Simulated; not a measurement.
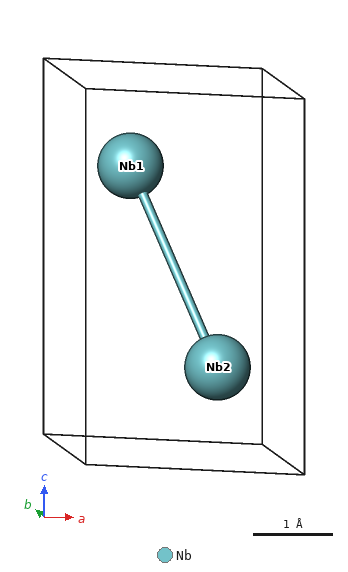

This is the input geometry for a relaxation of crystalline Nb (built on the hcp type) (coarse preliminary run). Style: ball-and-stick. Shown: the cell of the calculation, from a free direction.

Theory: DFT PBE, scalar-relativistic, plane waves, PAW.

Input
```yaml
crystal:
  lattice:
    - [2.9397616552, 0.0, 0.0]
    - [-1.4698808276, 2.5459082745, 0.0]
    - [0.0, 0.0, 4.8016107035]
  atoms:
    - { symbol: Nb, position: [0.3333333333, 0.6666666667, 0.75] }
    - { symbol: Nb, position: [0.6666666667, 0.3333333333, 0.25] }
basis:
  ecutwfc: 600
  ecutrho_ratio: 5
kpoints:
  mp_grid: { grid: [8, 8, 4] }
hamiltonian:
  xc: pbe
scf:
  occupations: { method: gaussian, width: 0.05 }
output:
  forces: true
  stress: true
  eigenvalues: true
relax:
  f_tol: 0.03
  max_steps: 60
  cell: { stress_tol: 0.3 }
```

### What does the optimiser find from here?

The energy falls by 52.5 meV per atom in 5 accepted moves (6 points after the start). All forces vanish by symmetry, so only the cell relaxes. The pressure goes from 7.00 to −0.02 GPa. The SCF was repeated once at an unchanged geometry on a basis and grid sized afresh for the cell, which shifted the energy by less than 0.05 meV per atom at most. The atoms keep their places relative to the cell (all moves are under 0.005 Å). The volume changes by +4.4 %, with a = b 2.940 → 2.869 Å (−2.4 %), c 4.802 → 5.263 Å (+9.6 %). Some distances before and after: Nb1–Nb2 2.940 → 3.109 Å, Nb1–Nb1 2.940 → 2.869 Å. The space group stays P6_3/mmc (No. 194).

Step by step:

| step | E − E(0), meV/atom | pressure, GPa | volume, Å³/atom | note |
| --- | --- | --- | --- | --- |
| 0 | 0.00 | 7.00 | 17.969 |  |
| 1 | -18.49 | -5.70 | 19.393 |  |
| 2 | -36.38 | -1.66 | 18.880 |  |
| 3 | -48.08 | 2.67 | 18.441 |  |
| 4 | -52.44 | 0.20 | 18.730 |  |
| 5 | -52.48 | -0.02 | 18.762 |  |
| 6 | -52.49 | -0.02 | 18.762 | same geometry, new basis |

Final geometry:

```
CELL_PARAMETERS angstrom
2.86942 0.00000 0.00000
-1.43471 2.48499 0.00000
0.00000 0.00000 5.26263
ATOMIC_POSITIONS crystal
Nb 0.33333 0.66667 0.75000
Nb 0.66667 0.33333 0.25000
```

After the run, drawn alike:

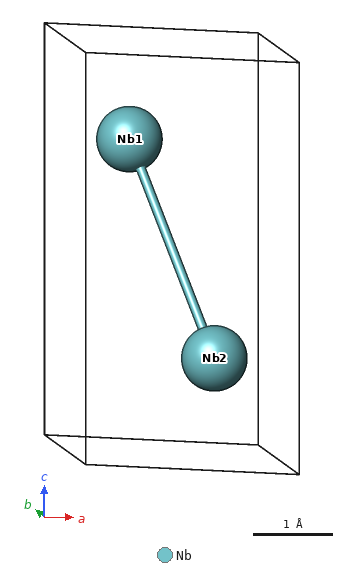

The PBE cell relaxation behind this (2 atoms in its input) needed 4.1 s on 4 threads (processor not recorded). The program was a development build.
